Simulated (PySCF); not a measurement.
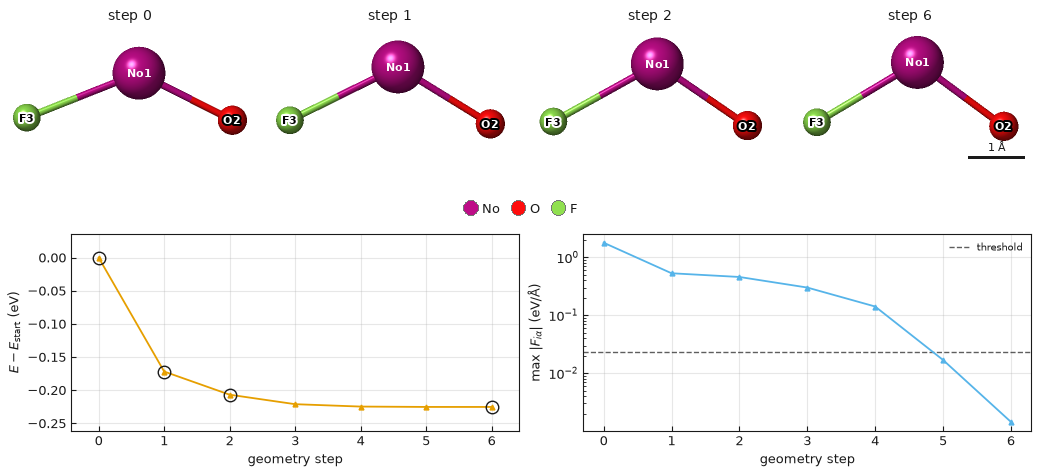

Frames of a relaxation of NoOF (charge −1), marked on the history of the run. The picture is a ball-and-stick view, seen face on.

Level of theory: RKS PBE0, No Stuttgart RSC 1997 with ECP60, O def2-SVP, F def2-SVP; non-relativistic Hamiltonian with scalar-relativistic core potentials; density fitting (PySCF).

The input:
```
mol = gto.M(atom='''
No     0.03501     0.00000    -0.10043
O      1.77631     0.00000     0.67887
F     -1.97299     0.00000     0.79817''',
    basis={'No': 'Stuttgart RSC 1997', 'O': 'def2-SVP', 'F': 'def2-SVP'},
    ecp={'No': 'Stuttgart RSC 1997'},
    charge=-1, spin=0)
mf = dft.RKS(mol, xc='PBE0')
mf.grids.atom_grid = (50, 194)  # f atoms: at least (60, 302), unpruned
mf = mf.density_fit()  # No AutoAux, O def2-universal-JKFIT, F def2-universal-JKFIT
mf.conv_tol = 1e-08; mf.max_cycle = 55
mf.kernel(dm0)
# quasi-Newton relaxation in Cartesian coordinates to a largest gradient under 0.00045 Eh/bohr, steps kept in the point group
```

Run as
```bash
OMP_NUM_THREADS=2 python run.py
```

What happens along the run?

Answer. Over 6 geometry steps the energy falls by 0.225 eV. The largest force component goes from 1.8 to 0.0014 eV/Å. F3 moves most after the best rigid fit: 0.20 Å. Largest moves by element: F 0.20 Å, No 0.20 Å, O 0.19 Å. Near-neighbour distances that change, for instance: No1–F3 2.200 → 2.131 Å, No1–O2 1.908 → 1.960 Å. Bond angles that change, for instance: O2–No1–F3 131.8° → 112.9°. From step 0 to 1: No1 moves most (0.12 Å), energy −0.172 eV. From step 1 to 2: F3 moves most (0.07 Å), energy −0.035 eV. From step 2 to 6: O and F atoms move most (0.07 Å), energy −0.018 eV.

| step | E − E(0), eV | largest force component, eV/Å |
| --- | --- | --- |
| 0 | 0.0000 | 1.7914 |
| 1 | -0.1718 | 0.5315 |
| 2 | -0.2068 | 0.4585 |
| 3 | -0.2211 | 0.3011 |
| 4 | -0.2247 | 0.1416 |
| 5 | -0.2252 | 0.0169 |
| 6 | -0.2253 | 0.0014 |

Limits of the set-up: the basis has no diffuse functions, which an anion needs.

Time and hardware: the PySCF run behind this (3 atoms in its input) took 37 s of wall time on 2 threads of Arm Neoverse V2. The host was shared with other jobs.
